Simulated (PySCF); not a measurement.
**CH12OSi4: density, localisation and related maps**

Input file:

```
{"job": {"kind": "nmr", "xc": "PBE0", "basis": "pcSseg-1"}, "charge": 0, "multiplicity": 1}
C      2.545986    -0.692789    -0.794533
Si     1.322333     0.727233    -0.450316
O      1.415754     1.188851     1.119236
Si    -0.903732     0.084062    -0.478060
Si    -2.347033     1.712761     0.345346
Si    -1.219483    -1.999849     0.523506
H      3.580089    -0.397253    -0.631498
H      2.346328    -1.546109    -0.150935
H      2.466496    -1.035558    -1.821093
H      1.781773     1.856462    -1.281844
H      2.243727     1.425213     1.528781
H     -1.255263    -0.099302    -1.912699
H     -2.386029     2.937347    -0.461427
H     -3.736506     1.244414     0.417515
H     -1.987778     2.129140     1.702508
H     -2.631000    -2.380935     0.647266
H     -0.575830    -3.105554    -0.196094
H     -0.668589    -2.041816     1.882685
```

Launched as:

```sh
OMP_NUM_THREADS=1 python probes_run.py task.json out
```

Geometry: GFN2-xTB.

These are results of PySCF, PBE0/pcSseg-1, SCF density, gas phase, non-relativistic, not measurements.

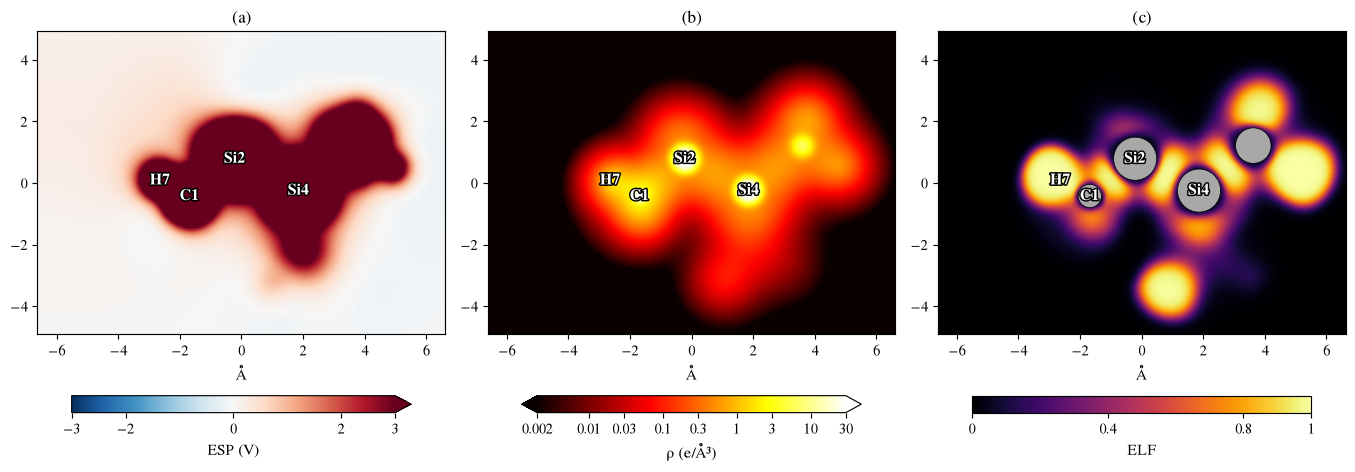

Figure 1. (a) molecular electrostatic potential; (b) total electron density; (c) ELF on the plane of atoms C1, Si2 and Si4. Grey discs cover the atomic cores in the ELF map.

What does the map show?

The section cuts through C, Si and H sites.
C–Si (1.91 Å): the density is about 0.92 e/Å³ at the midpoint; the ELF peaks at about 0.95 between the atoms (a covalent bond).
Si–Si (2.32 Å): the density is about 0.67 e/Å³ at the midpoint; the ELF peaks at about 1 between the atoms, as expected for localised, covalent bonding.
C–H (1.09 Å): ρ at the midpoint is about 1.9 e/Å³; the ELF climbs to about 1 towards the hydrogen, as it does in any bond to H (an ordinary covalent bond to hydrogen).
The potential has no marked negative region in this plane.

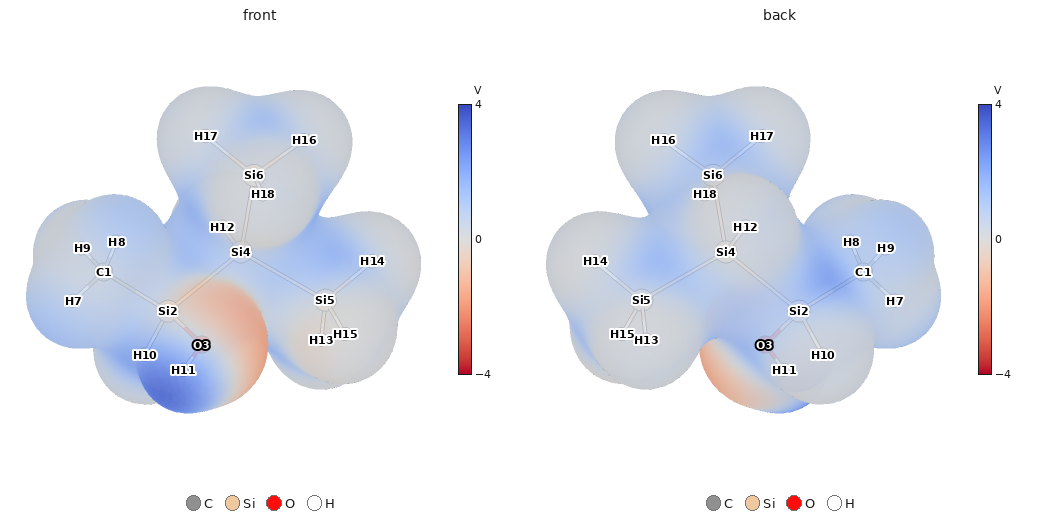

Figure 2. The electrostatic potential painted on the density surface at 0.004 e/bohr³, seen from the front and from behind; the colour scale runs from red (negative) to blue (positive).

Where is the surface potential most negative and most positive?

The most negative region (about −1.5 V, or −35 kcal/mol for a unit charge) lies over O3, the most positive (about +3.2 V, or +74 kcal/mol for a unit charge) over H11. O3 is a likely acceptor of a hydrogen bond.

Time and hardware: the PBE0/pcSseg-1 NMR shielding run behind this (18 atoms in its input) needed 43 s on one thread of Arm Neoverse V1, with a peak memory of 0.86 GiB. The host was shared with other jobs, which can slow a run.
